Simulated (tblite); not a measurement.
# Geometry relaxation, with input and output: C$_{3}$H$_{7}$S$_{3}$Si (part 2 of 4)

C$_{3}$H$_{7}$S$_{3}$Si, multiplicity 2; GFN2-xTB geometry optimisation, gas phase (tblite 0.8.0). It belongs to a series of runs on one base structure; here: H removed from sp3 C.

Geometry of the input (Å):
```
Si 2.2744  1.0323  1.3143
S  0.2804  0.2329  1.4025
C  -0.3345  0.4832  -0.2617
C  -1.8375  0.4747  -0.2333
S  -2.6877  -0.9007  -0.8511
C  -1.2199  -1.9195  -1.1384
S  0.2072  -0.8259  -1.3951
H  2.8391  1.0982  2.6889
H  3.1161  0.1782  0.4487
H  2.1699  2.4017  0.7513
H  -0.0167  1.4516  -0.6604
H  -2.3940  1.3053  0.1764
H  -1.0418  -2.5518  -0.2526
H  -1.3556  -2.5604  -2.0120
```

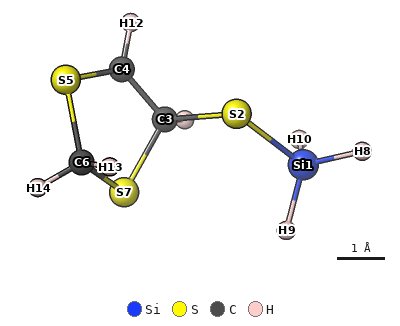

**Figure 1.** The geometry at step 33 of the log (ball-and-stick view, seen at a tilt; atoms are numbered from 1 in the order of the input).

### Trajectory as extended XYZ, continued
```
14
Properties=species:S:1:pos:R:3:forces:R:3 step=20 energy=-582.89426
Si    2.2494    1.0185    1.2973   -0.0390  -0.0410   0.0210
S     0.2943    0.1540    1.4697    0.1390   0.0840  -0.0800
C    -0.3804    0.4978   -0.3224    0.0620  -0.0730   0.0080
C    -1.8148    0.5271   -0.3381    0.0240   0.0270  -0.0200
S    -2.6552   -0.9148   -0.6951   -0.0180  -0.0820   0.0120
C    -1.1700   -1.9007   -1.0969   -0.0680  -0.0170   0.0270
S     0.1876   -0.7728   -1.4797    0.0350   0.0350  -0.0200
H     2.7183    1.0451    2.6699    0.0030  -0.0130  -0.0150
H     3.0423    0.1784    0.4084   -0.0140  -0.0140   0.0190
H     2.1061    2.3534    0.7164   -0.0660  -0.0470   0.0380
H     0.0959    1.4386   -0.5852   -0.0540   0.0090  -0.0030
H    -2.3730    1.3144    0.1252   -0.0440   0.0640  -0.0010
H    -0.9205   -2.5132   -0.2297    0.0030   0.0510  -0.0020
H    -1.3807   -2.5258   -1.9618    0.0350   0.0160   0.0140
14
Properties=species:S:1:pos:R:3:forces:R:3 step=22 energy=-582.89808
Si    2.2444    1.0086    1.2956   -0.0250  -0.0250   0.0110
S     0.2968    0.1403    1.4534    0.0400   0.0220   0.0000
C    -0.3745    0.4992   -0.3228    0.0190  -0.0250  -0.0220
C    -1.8106    0.5321   -0.3427    0.0040   0.0260   0.0060
S    -2.6493   -0.9192   -0.6662    0.0080  -0.0550   0.0180
C    -1.1615   -1.8961   -1.0858   -0.0640  -0.0020   0.0080
S     0.1823   -0.7616   -1.4922    0.0810  -0.0070  -0.0570
H     2.7016    1.0352    2.6708    0.0280  -0.0150  -0.0010
H     3.0292    0.1702    0.4013    0.0370  -0.0200   0.0060
H     2.0773    2.3394    0.7183   -0.0330   0.0050   0.0190
H     0.0936    1.4429   -0.5876   -0.0160   0.0320   0.0000
H    -2.3597    1.3323    0.1091   -0.0800   0.0400  -0.0010
H    -0.8922   -2.5055   -0.2223   -0.0200   0.0480  -0.0120
H    -1.3780   -2.5180   -1.9509    0.0200  -0.0250   0.0220
14
Properties=species:S:1:pos:R:3:forces:R:3 step=24 energy=-582.89925
Si    2.2435    1.0057    1.2958    0.0320   0.0030  -0.0060
S     0.2999    0.1396    1.4496   -0.0350  -0.0220   0.0150
C    -0.3725    0.4985   -0.3243   -0.0200   0.0260  -0.0280
C    -1.8101    0.5333   -0.3416   -0.0100   0.0000   0.0070
S    -2.6480   -0.9219   -0.6608    0.0050   0.0190   0.0280
C    -1.1625   -1.8949   -1.0838    0.0200   0.0200  -0.0230
S     0.1848   -0.7604   -1.4965    0.0070  -0.0200  -0.0150
H     2.7008    1.0329    2.6707    0.0300  -0.0160   0.0030
H     3.0288    0.1676    0.4012    0.0380  -0.0100   0.0090
H     2.0696    2.3364    0.7208   -0.0190   0.0090   0.0140
H     0.0902    1.4453   -0.5894   -0.0020   0.0140   0.0030
H    -2.3607    1.3377    0.1056   -0.0370  -0.0180  -0.0260
H    -0.8886   -2.5018   -0.2212   -0.0100   0.0300   0.0080
H    -1.3760   -2.5179   -1.9481    0.0010  -0.0360   0.0110
14
Properties=species:S:1:pos:R:3:forces:R:3 step=25 energy=-582.89969
Si    2.2442    1.0049    1.2959    0.0340   0.0050  -0.0090
S     0.3003    0.1395    1.4492   -0.0360  -0.0250   0.0060
C    -0.3724    0.4986   -0.3256   -0.0250   0.0340  -0.0250
C    -1.8103    0.5337   -0.3409   -0.0140  -0.0110   0.0000
S    -2.6477   -0.9225   -0.6592    0.0010   0.0380   0.0220
C    -1.1630   -1.8941   -1.0841    0.0460   0.0160  -0.0260
S     0.1865   -0.7609   -1.4983   -0.0310  -0.0050   0.0120
H     2.7023    1.0319    2.6708    0.0270  -0.0160  -0.0010
H     3.0306    0.1665    0.4017    0.0320  -0.0020   0.0140
H     2.0671    2.3362    0.7221   -0.0120   0.0020   0.0150
H     0.0889    1.4466   -0.5899    0.0020   0.0050   0.0020
H    -2.3630    1.3387    0.1042   -0.0160  -0.0340  -0.0330
H    -0.8889   -2.4997   -0.2209   -0.0020   0.0230   0.0150
H    -1.3752   -2.5193   -1.9471   -0.0060  -0.0320   0.0070
14
Properties=species:S:1:pos:R:3:forces:R:3 step=27 energy=-582.90068
Si    2.2458    1.0017    1.2953   -0.0080  -0.0080  -0.0010
S     0.2994    0.1352    1.4464    0.0020  -0.0110  -0.0150
C    -0.3731    0.5011   -0.3302   -0.0170   0.0240  -0.0020
C    -1.8105    0.5355   -0.3413   -0.0120  -0.0150  -0.0180
S    -2.6458   -0.9232   -0.6489   -0.0020   0.0150  -0.0150
C    -1.1604   -1.8912   -1.0841    0.0320  -0.0090  -0.0010
S     0.1877   -0.7598   -1.5040   -0.0650   0.0440   0.0370
H     2.7040    1.0267    2.6710    0.0230  -0.0130  -0.0130
H     3.0343    0.1628    0.4022    0.0220   0.0150   0.0180
H     2.0566    2.3338    0.7258    0.0080  -0.0110   0.0150
H     0.0872    1.4505   -0.5903    0.0100  -0.0010  -0.0040
H    -2.3677    1.3414    0.0965    0.0070  -0.0280  -0.0290
H    -0.8845   -2.4916   -0.2182    0.0150   0.0070   0.0190
H    -1.3737   -2.5231   -1.9422   -0.0150  -0.0100   0.0090
14
Properties=species:S:1:pos:R:3:forces:R:3 step=28 energy=-582.90107
Si    2.2458    0.9995    1.2949   -0.0270  -0.0150   0.0060
S     0.2987    0.1318    1.4443    0.0180  -0.0040  -0.0170
C    -0.3737    0.5031   -0.3323   -0.0090   0.0140   0.0110
C    -1.8105    0.5365   -0.3427   -0.0080  -0.0080  -0.0220
S    -2.6445   -0.9234   -0.6426   -0.0020  -0.0150  -0.0340
C    -1.1578   -1.8898   -1.0835   -0.0010  -0.0170   0.0180
S     0.1863   -0.7575   -1.5065   -0.0480   0.0530   0.0200
H     2.7040    1.0235    2.6707    0.0220  -0.0120  -0.0150
H     3.0355    0.1614    0.4022    0.0200   0.0190   0.0160
H     2.0509    2.3318    0.7275    0.0160  -0.0110   0.0130
H     0.0874    1.4524   -0.5902    0.0100   0.0040  -0.0080
H    -2.3690    1.3428    0.0915    0.0010  -0.0090  -0.0190
H    -0.8802   -2.4875   -0.2163    0.0190   0.0010   0.0170
H    -1.3736   -2.5247   -1.9391   -0.0120   0.0000   0.0130
14
Properties=species:S:1:pos:R:3:forces:R:3 step=30 energy=-582.90190
Si    2.2440    0.9944    1.2944   -0.0210  -0.0140   0.0110
S     0.2981    0.1246    1.4392    0.0160  -0.0020  -0.0050
C    -0.3753    0.5079   -0.3355   -0.0020  -0.0050   0.0270
C    -1.8113    0.5381   -0.3465   -0.0090   0.0120  -0.0170
S    -2.6421   -0.9247   -0.6329   -0.0100  -0.0460  -0.0520
C    -1.1533   -1.8882   -1.0809   -0.0460  -0.0120   0.0420
S     0.1812   -0.7500   -1.5107    0.0090   0.0230  -0.0400
H     2.7055    1.0164    2.6690    0.0160  -0.0110  -0.0100
H     3.0393    0.1600    0.4034    0.0170   0.0200   0.0080
H     2.0411    2.3271    0.7317    0.0240  -0.0050   0.0070
H     0.0883    1.4565   -0.5906   -0.0010   0.0120  -0.0070
H    -2.3716    1.3453    0.0808   -0.0210   0.0260   0.0010
H    -0.8705   -2.4797   -0.2113    0.0250  -0.0100   0.0130
H    -1.3740   -2.5278   -1.9322    0.0050   0.0140   0.0210
14
Properties=species:S:1:pos:R:3:forces:R:3 step=31 energy=-582.90240
Si    2.2430    0.9915    1.2946    0.0010  -0.0050   0.0100
S     0.2984    0.1213    1.4364    0.0010  -0.0070   0.0030
C    -0.3767    0.5108   -0.3367   -0.0030  -0.0130   0.0240
C    -1.8126    0.5386   -0.3486   -0.0130   0.0190  -0.0090
S    -2.6415   -0.9264   -0.6309   -0.0180  -0.0340  -0.0460
C    -1.1521   -1.8878   -1.0789   -0.0390   0.0000   0.0400
S     0.1780   -0.7452   -1.5131    0.0260  -0.0100  -0.0640
H     2.7086    1.0124    2.6676    0.0090  -0.0110  -0.0020
H     3.0433    0.1601    0.4053    0.0110   0.0190   0.0010
H     2.0373    2.3247    0.7349    0.0270  -0.0030   0.0040
H     0.0881    1.4591   -0.5915   -0.0130   0.0090   0.0000
H    -2.3744    1.3463    0.0749   -0.0280   0.0330   0.0070
H    -0.8659   -2.4756   -0.2080    0.0260  -0.0140   0.0110
H    -1.3741   -2.5298   -1.9281    0.0140   0.0170   0.0230
14
Properties=species:S:1:pos:R:3:forces:R:3 step=33 energy=-582.90326
Si    2.2435    0.9877    1.2958    0.0300   0.0100   0.0020
S     0.2995    0.1186    1.4330   -0.0190  -0.0130   0.0010
C    -0.3800    0.5144   -0.3372   -0.0100  -0.0210  -0.0090
C    -1.8166    0.5385   -0.3508   -0.0170   0.0130   0.0050
S    -2.6429   -0.9294   -0.6354   -0.0230   0.0290  -0.0150
C    -1.1529   -1.8876   -1.0753    0.0210   0.0170   0.0110
S     0.1737   -0.7397   -1.5178    0.0060  -0.0420  -0.0420
H     2.7179    1.0064    2.6655   -0.0070  -0.0120   0.0150
H     3.0533    0.1621    0.4100   -0.0010   0.0130  -0.0120
H     2.0358    2.3225    0.7413    0.0270   0.0010  -0.0030
H     0.0848    1.4632   -0.5940   -0.0320  -0.0120   0.0190
H    -2.3821    1.3472    0.0672   -0.0180   0.0150   0.0020
H    -0.8616   -2.4706   -0.2026    0.0230  -0.0060   0.0090
H    -1.3730   -2.5334   -1.9218    0.0200   0.0070   0.0180
14
Properties=species:S:1:pos:R:3:forces:R:3 step=35 energy=-582.90389
Si    2.2461    0.9861    1.2970    0.0070   0.0030   0.0000
S     0.2997    0.1168    1.4308    0.0000  -0.0050  -0.0160
C    -0.3831    0.5148   -0.3381   -0.0130  -0.0170  -0.0300
C    -1.8204    0.5390   -0.3517   -0.0060  -0.0040   0.0080
S    -2.6458   -0.9297   -0.6409    0.0010   0.0420   0.0030
C    -1.1528   -1.8868   -1.0719    0.0350   0.0070  -0.0100
S     0.1714   -0.7389   -1.5235   -0.0250  -0.0060   0.0190
H     2.7241    1.0019    2.6654   -0.0160  -0.0120   0.0220
H     3.0601    0.1643    0.4122   -0.0040   0.0050  -0.0220
H     2.0374    2.3215    0.7454    0.0260   0.0070  -0.0050
H     0.0797    1.4650   -0.5945   -0.0270  -0.0210   0.0240
H    -2.3885    1.3487    0.0628    0.0040  -0.0070  -0.0070
H    -0.8580   -2.4678   -0.1985    0.0080   0.0180   0.0050
H    -1.3707   -2.5350   -1.9166    0.0110  -0.0110   0.0100
14
Properties=species:S:1:pos:R:3:forces:R:3 step=36 energy=-582.90417
Si    2.2468    0.9849    1.2974   -0.0090  -0.0040   0.0010
S     0.2994    0.1144    1.4288    0.0140  -0.0010  -0.0200
C    -0.3846    0.5148   -0.3395   -0.0110  -0.0100  -0.0250
C    -1.8219    0.5400   -0.3527    0.0010  -0.0090   0.0080
S    -2.6465   -0.9290   -0.6408    0.0140   0.0200   0.0030
C    -1.1511   -1.8858   -1.0699    0.0140  -0.0010  -0.0110
S     0.1696   -0.7381   -1.5269   -0.0220   0.0160   0.0330
H     2.7249    0.9988    2.6659   -0.0190  -0.0110   0.0200
H     3.0621    0.1651    0.4120   -0.0050   0.0020  -0.0230
H     2.0372    2.3203    0.7468    0.0250   0.0100  -0.0050
H     0.0774    1.4655   -0.5936   -0.0180  -0.0140   0.0170
H    -2.3908    1.3504    0.0595    0.0100  -0.0080  -0.0080
H    -0.8539   -2.4655   -0.1961   -0.0020   0.0290   0.0030
H    -1.3694   -2.5357   -1.9131    0.0070  -0.0190   0.0060
14
Properties=species:S:1:pos:R:3:forces:R:3 step=38 energy=-582.90458
Si    2.2462    0.9816    1.2977   -0.0090  -0.0060   0.0010
S     0.2992    0.1083    1.4239    0.0200  -0.0010  -0.0090
C    -0.3872    0.5150   -0.3430   -0.0020   0.0090   0.0050
C    -1.8238    0.5421   -0.3550    0.0040  -0.0120   0.0090
S    -2.6458   -0.9281   -0.6369    0.0110  -0.0310  -0.0070
C    -1.1473   -1.8839   -1.0664   -0.0260  -0.0060  -0.0040
S     0.1656   -0.7344   -1.5323    0.0090   0.0240   0.0110
H     2.7231    0.9919    2.6672   -0.0250  -0.0110   0.0070
H     3.0637    0.1663    0.4097   -0.0080   0.0030  -0.0170
H     2.0362    2.3178    0.7486    0.0240   0.0080   0.0000
H     0.0745    1.4664   -0.5908    0.0010   0.0130  -0.0040
H    -2.3934    1.3539    0.0525    0.0090   0.0020  -0.0010
H    -0.8444   -2.4592   -0.1916   -0.0130   0.0330   0.0060
H    -1.3674   -2.5378   -1.9058    0.0040  -0.0240   0.0030
14
Properties=species:S:1:pos:R:3:forces:R:3 step=39 energy=-582.90479
Si    2.2455    0.9798    1.2978    0.0040  -0.0010  -0.0030
S     0.2996    0.1052    1.4212    0.0140  -0.0050   0.0010
C    -0.3885    0.5155   -0.3448    0.0040   0.0170   0.0210
C    -1.8246    0.5428   -0.3560    0.0000  -0.0130   0.0090
S    -2.6452   -0.9283   -0.6353   -0.0030  -0.0420  -0.0090
C    -1.1459   -1.8831   -1.0650   -0.0290  -0.0020  -0.0030
S     0.1637   -0.7319   -1.5343    0.0230   0.0130  -0.0100
H     2.7216    0.9882    2.6681   -0.0280  -0.0110  -0.0020
H     3.0643    0.1671    0.4080   -0.0120   0.0040  -0.0110
H     2.0367    2.3169    0.7495    0.0230   0.0030   0.0050
H     0.0732    1.4670   -0.5893    0.0070   0.0260  -0.0130
H    -2.3945    1.3554    0.0491    0.0060   0.0050   0.0020
H    -0.8403   -2.4551   -0.1892   -0.0150   0.0280   0.0100
H    -1.3663   -2.5397   -1.9022    0.0050  -0.0220   0.0020
14
Properties=species:S:1:pos:R:3:forces:R:3 step=41 energy=-582.90547
Si    2.2460    0.9759    1.2984    0.0320   0.0140  -0.0140
S     0.3024    0.0983    1.4141   -0.0090  -0.0090   0.0220
C    -0.3931    0.5172   -0.3482    0.0190   0.0260   0.0420
C    -1.8284    0.5424   -0.3567   -0.0060  -0.0120   0.0080
S    -2.6452   -0.9307   -0.6360   -0.0400  -0.0230  -0.0070
C    -1.1446   -1.8813   -1.0622    0.0080   0.0080  -0.0060
S     0.1596   -0.7252   -1.5396    0.0240  -0.0220  -0.0470
H     2.7175    0.9771    2.6712   -0.0300  -0.0120  -0.0210
H     3.0673    0.1705    0.4032   -0.0160   0.0040   0.0020
H     2.0436    2.3161    0.7532    0.0130  -0.0090   0.0170
H     0.0675    1.4703   -0.5863    0.0130   0.0400  -0.0270
H    -2.3987    1.3584    0.0404   -0.0020  -0.0040   0.0070
H    -0.8326   -2.4411   -0.1813   -0.0120   0.0080   0.0200
H    -1.3620   -2.5478   -1.8922    0.0070  -0.0100   0.0020
14
Properties=species:S:1:pos:R:3:forces:R:3 step=42 energy=-582.90590
Si    2.2482    0.9743    1.2988    0.0290   0.0150  -0.0190
S     0.3050    0.0952    1.4104   -0.0170  -0.0030   0.0230
C    -0.3960    0.5185   -0.3492    0.0250   0.0190   0.0360
C    -1.8313    0.5407   -0.3559   -0.0020  -0.0080   0.0060
S    -2.6470   -0.9328   -0.6397   -0.0430   0.0050  -0.0030
C    -1.1445   -1.8803   -1.0612    0.0340   0.0090  -0.0070
S     0.1577   -0.7221   -1.5430    0.0070  -0.0280  -0.0450
H     2.7151    0.9701    2.6732   -0.0270  -0.0110  -0.0250
H     3.0698    0.1731    0.4003   -0.0130  -0.0010   0.0060
H     2.0505    2.3164    0.7563    0.0060  -0.0090   0.0200
H     0.0626    1.4732   -0.5855    0.0090   0.0310  -0.0260
H    -2.4019    1.3593    0.0360   -0.0060  -0.0160   0.0080
H    -0.8304   -2.4318   -0.1759   -0.0090  -0.0020   0.0210
H    -1.3585   -2.5538   -1.8865    0.0070  -0.0010   0.0050
14
Properties=species:S:1:pos:R:3:forces:R:3 step=44 energy=-582.90643
Si    2.2525    0.9737    1.2985   -0.0080  -0.0020  -0.0150
S     0.3079    0.0934    1.4076   -0.0110   0.0150   0.0030
C    -0.3981    0.5202   -0.3485    0.0180  -0.0040   0.0020
C    -1.8346    0.5374   -0.3536    0.0140   0.0010   0.0020
S    -2.6511   -0.9347   -0.6462    0.0010   0.0280  -0.0030
C    -1.1437   -1.8793   -1.0607    0.0260   0.0040   0.0040
S     0.1560   -0.7202   -1.5476   -0.0190  -0.0010  -0.0090
H     2.7118    0.9624    2.6747   -0.0140  -0.0100  -0.0140
H     3.0723    0.1756    0.3972    0.0000  -0.0130  -0.0020
H     2.0595    2.3173    0.7609   -0.0030   0.0080   0.0150
H     0.0564    1.4775   -0.5867    0.0000  -0.0020  -0.0100
H    -2.4053    1.3588    0.0324   -0.0090  -0.0260   0.0080
H    -0.8305   -2.4217   -0.1693   -0.0020  -0.0030   0.0100
H    -1.3538   -2.5605   -1.8808    0.0080   0.0060   0.0090
14
Properties=species:S:1:pos:R:3:forces:R:3 step=46 energy=-582.90669
Si    2.2527    0.9728    1.2970   -0.0210  -0.0120  -0.0080
S     0.3076    0.0926    1.4063   -0.0040   0.0190  -0.0120
C    -0.3971    0.5210   -0.3480    0.0010  -0.0090  -0.0130
C    -1.8341    0.5370   -0.3532    0.0130   0.0080   0.0010
S    -2.6517   -0.9339   -0.6460    0.0340   0.0040  -0.0110
C    -1.1412   -1.8783   -1.0595   -0.0170  -0.0020   0.0140
S     0.1543   -0.7190   -1.5511   -0.0050   0.0180   0.0090
H     2.7084    0.9585    2.6739   -0.0040  -0.0100  -0.0040
H     3.0721    0.1748    0.3957    0.0040  -0.0150  -0.0070
H     2.0600    2.3173    0.7635   -0.0040   0.0170   0.0070
H     0.0553    1.4794   -0.5881    0.0010  -0.0160  -0.0010
H    -2.4064    1.3578    0.0310   -0.0080  -0.0130   0.0130
H    -0.8288   -2.4183   -0.1660    0.0010   0.0050   0.0010
H    -1.3518   -2.5618   -1.8776    0.0080   0.0050   0.0090
```

Cost: the GFN2-xTB geometry optimisation behind this (14 atoms in its input) needed 0.77 s on one thread of Arm Neoverse V1, with a peak memory of 0.18 GiB. The host was shared with other jobs, which can slow a run.
